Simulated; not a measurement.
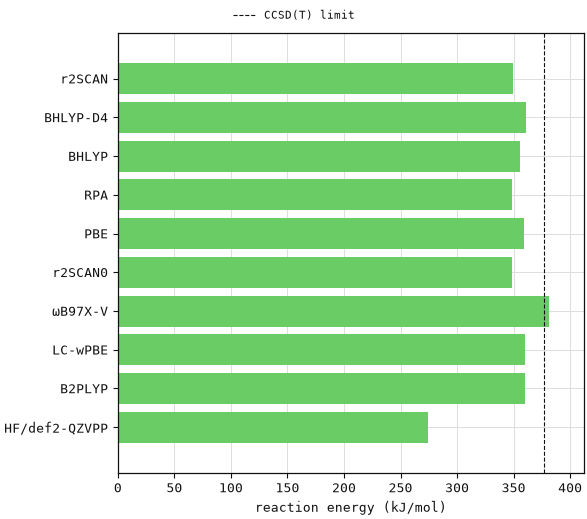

Electronic reaction energy of BSiH₅O (B[SiH2]O) → BH₂ ([BH2]) [doublet] + SiH₃O (O[SiH2]) [doublet] (SMILES in brackets) at several levels (functionals in def2-TZVPP unless a basis is named), isolated molecules at PBE0-D4 triple-zeta geometries, minima by their frequencies, no zero-point or thermal terms. The line is frozen-core CCSD(T) at the basis limit (MP2 extrapolated from triple and quadruple zeta, plus CCSD(T) less MP2 in a smaller set). RPA and B2PLYP hold a correlation term that converges slowly with the basis, so part of the distance to the limit is basis error. No dispersion term is added to r2SCAN, BHLYP, PBE, r2SCAN0, LC-wPBE and B2PLYP. The limit lies 9.4 kJ/mol from CCSD(T)/def2-TZVPP, so the line itself is uncertain by a part of that.

> What do zero-point energy and temperature add?

Zero-point change −18.5 kJ/mol; at 298.15 K and 1 bar the CCSD(T) limit plus thermal terms gives an enthalpy of reaction of 363.5 and a free energy of 318.1 kJ/mol (harmonic PBE0-D4 modes, ideal gas).

> Give the values.

```tsv
level	kJ/mol	less CCSD(T) limit
r2SCAN	349.0	−28.0
BHLYP-D4	361.3	−15.8
BHLYP	355.4	−21.7
RPA	348.5	−28.6
PBE	359.6	−17.5
r2SCAN0	348.7	−28.4
ωB97X-V	381.5	4.4
LC-wPBE	359.7	−17.4
B2PLYP	360.2	−16.9
HF/def2-QZVPP	274.3	−102.8
CCSD(T) limit	377.1	0.0
```
